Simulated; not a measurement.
# BrGeH$_{5}$S: what the fields show

| atom | x (Å) | y (Å) | z (Å) |
| --- | --- | --- | --- |
| Ge | -0.8154 | 0.4772 | -0.2278 |
| S | 0.5293 | -1.3519 | 0.9023 |
| H | -0.6768 | 0.9103 | -1.6887 |
| H | -1.2211 | 1.4750 | 0.8529 |
| H | -1.9233 | -0.6200 | -0.2618 |
| H | 1.5800 | -0.4426 | 0.7610 |
| Br | 1.7254 | 1.5086 | -0.0711 |
| H | 0.8022 | -1.9566 | -0.2669 |

A transition-state structure; geometry: PBE0-D4/def2-TZVP.

Theory: RKS PBE0-D4/def2-TZVPP.

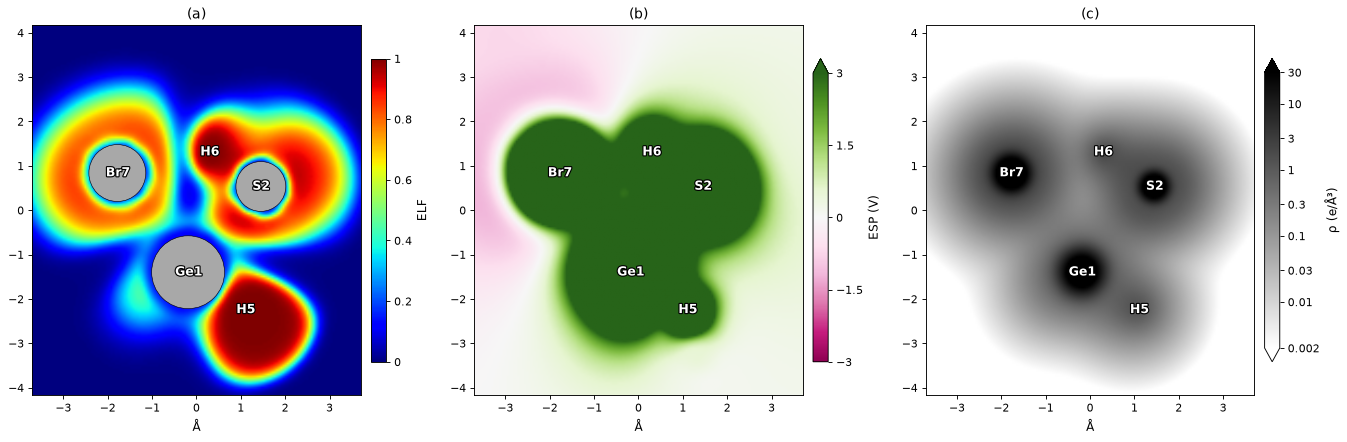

Figure 1. (a) ELF; (b) molecular electrostatic potential; (c) electron density on the plane of atoms S2, Ge1 and Br7. Grey discs cover the atomic cores in the ELF map.

Q: Describe what can be read from this map.

A: The section cuts through Ge, S, H and Br sites.
Ge–S (2.54 Å): ρ at the midpoint is about 0.43 e/Å³; the ELF peaks at about 0.90 in the valence shell of S, 0.9 Å from its nucleus, and is about 0.75 at the midpoint.
Ge–Br (2.75 Å): the density is about 0.32 e/Å³ at the midpoint; the ELF peaks at about 0.80 in the valence shell of Br, 1.0 Å from its nucleus, and is about 0.60 at the midpoint.
The ELF also peaks beside Br7 and S2, away from the bonds: lone-pair regions.
In this plane, outside the dense part of the molecule, the potential is most negative (−1.2 V) near Br7.

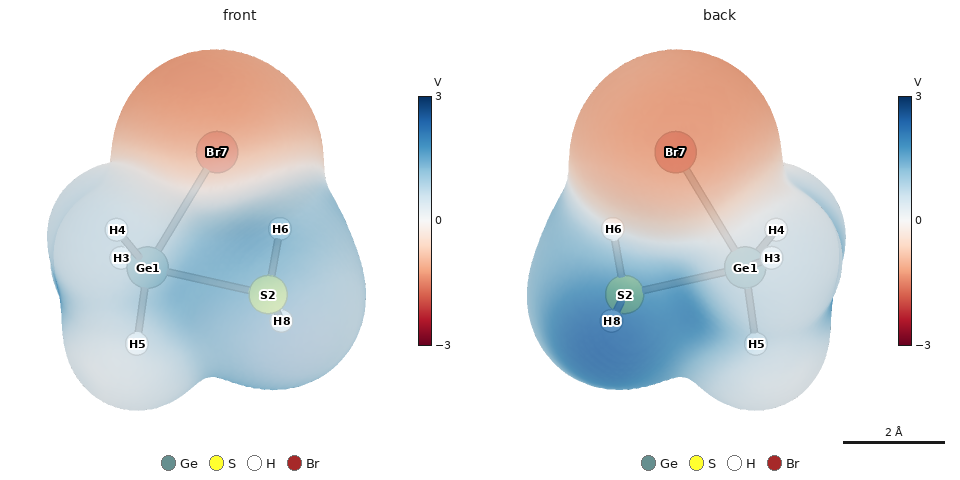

Figure 2. The molecular electrostatic potential painted on the density surface at 0.002 e/bohr³, seen from the front and from behind; red is negative and blue positive.

Q: Where is the surface potential most negative and most positive?

A: The most negative region (about −1.3 V) lies over Br7, the most positive (about +2.3 V) over H8.

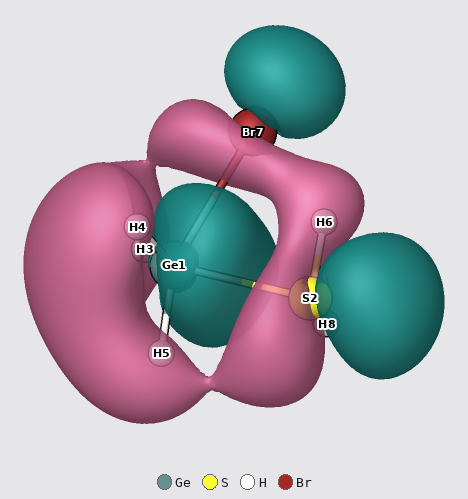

Figure 3. One frontier orbital at ±0.05 Å⁻³ᐟ² (teal and pink are the two phases), seen across its widest extent.

Q: Which orbital is it: HOMO or LUMO?

A: The LUMO, at −2.17 eV. Its weight (Hirshfeld) is mainly on Ge1 (about 45 %), S2 (about 25 %) and Br7 (about 10 %).

Timing: the PBE0-D4/def2-TZVPP run behind this (8 atoms in its input) took 5.5 s of wall time on 4 threads of Arm Neoverse V1. The command was `dft run in.yaml --threads 4 --pin off --events-out ev --progress --plain --max-ram 9574MiB`. The host was shared, so the time is rough. The program was a development build.
